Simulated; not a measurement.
**C$_{2}$H$_{7}$ClSi: density, localisation and related maps**

```csv
atom,x (Å),y (Å),z (Å)
C,-0.2877,-0.1423,2.0099
C,1.3884,-1.1388,-0.3994
Cl,-1.7939,-1.5533,-0.4480
Si,-0.0642,-1.4782,0.7242
H,-1.1686,-0.3399,2.6403
H,0.5965,-0.0843,2.6665
H,-0.4248,0.8408,1.5319
H,0.0724,-2.8155,1.3723
H,2.3275,-1.1131,0.1782
H,1.2712,-0.1678,-0.9067
H,1.4842,-1.9171,-1.1723
```

Geometry: r2SCAN-D4/def2-SVP.

Computed with an electronic-structure code, isolated molecule in a Gaussian basis; Kohn-Sham density functional theory, functional PBE0.

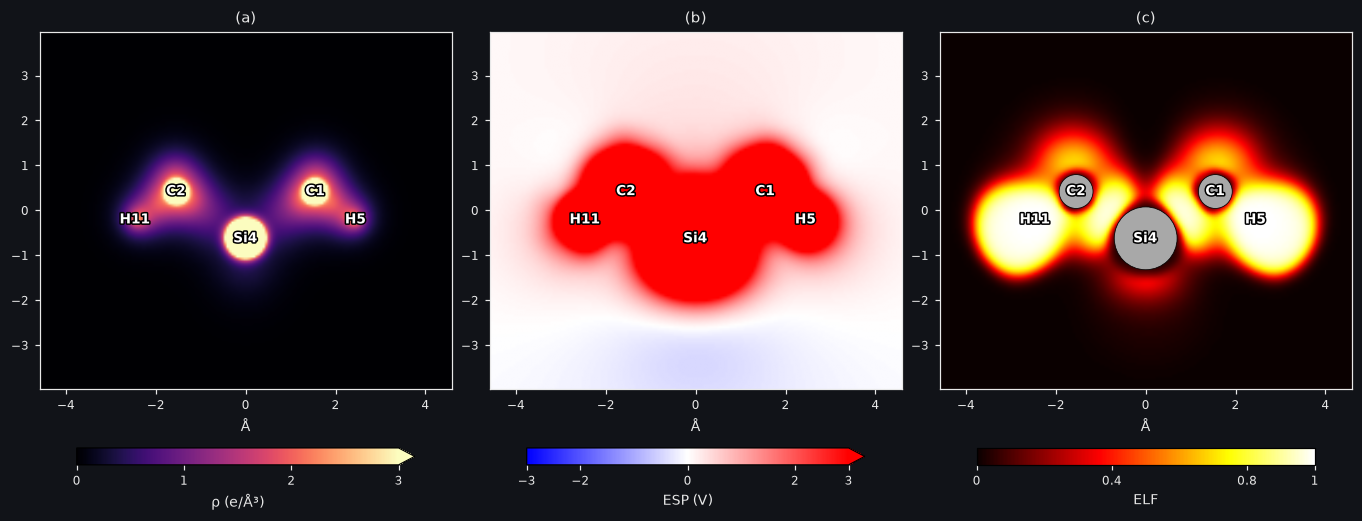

Figure 1. (a) electron density; (b) electrostatic potential; (c) electron localisation function on the plane of atoms Si4, C1 and H5. Grey discs cover the atomic cores in the ELF map.

Question: Interpret the plot.

Answer:
- Atoms in the plane: C, Si and H.
- C–Si (1.87 Å): the density is about 0.98 e/Å³ at the midpoint; the ELF peaks at about 0.95 between the atoms: localised, covalent bonding.
- C–H (1.10 Å): ρ is about 1.9 e/Å³ halfway; the ELF climbs to about 1 towards the hydrogen, as it does in any bond to H (an ordinary covalent bond to hydrogen).
- In this plane, outside the dense part of the molecule, the potential is most negative (−0.5 V) near Cl3, which lies off the plane.

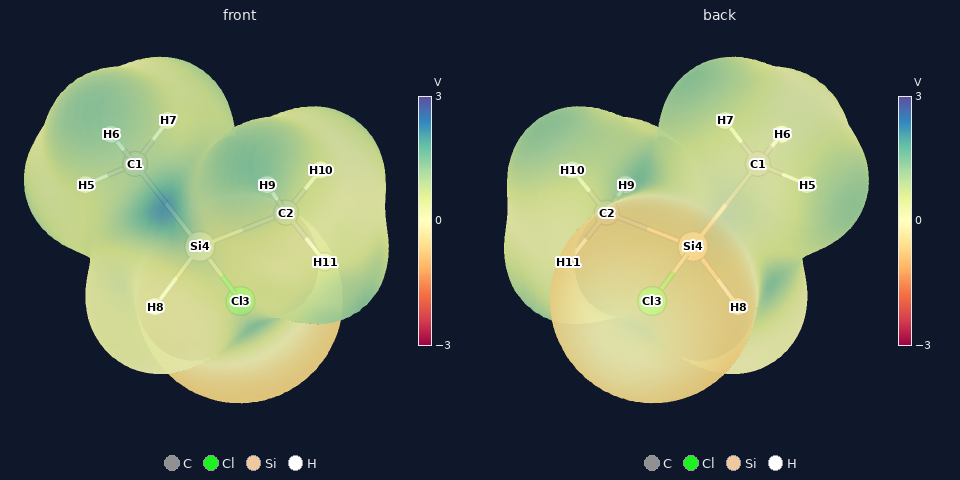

Figure 2. The molecular electrostatic potential painted on the density surface at 0.004 e/bohr³, seen from the front and from behind; red is negative and blue positive.

Question: Where is the surface potential most negative and most positive?

Answer: The most negative region (about −0.6 V) lies over Cl3, the most positive (about +2.0 V) over Si4.

Question: How polar is the molecule by this calculation?

Answer: Its dipole moment is 2.19 D.

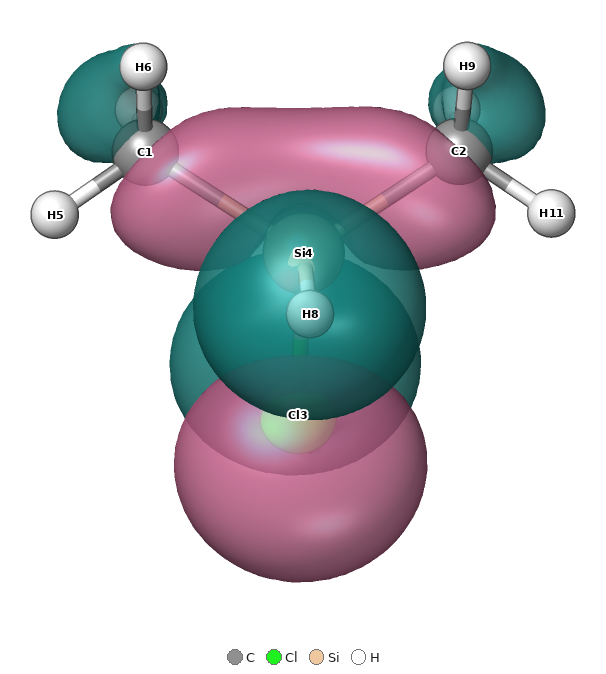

Figure 3. The HOMO−1 at ±0.08 Å⁻³ᐟ² (teal and pink are the two phases), seen across its widest extent.

Question: Describe this orbital and give its energy.

Answer: Its weight (Hirshfeld) is mainly on Cl3 (about 55 %), Si4 (about 15 %) and H8 (about 15 %). Its energy is −8.58 eV.

The run behind this (11 atoms in its input) took 27 s of wall time on 2 threads of AMD EPYC (Zen 3). Command: `dft run input.yaml --threads 2 --pin off --max-ram 4350MiB --events-out events.jsonl --progress --plain --runs-dir runs`. The host was shared, and the program was a development build.
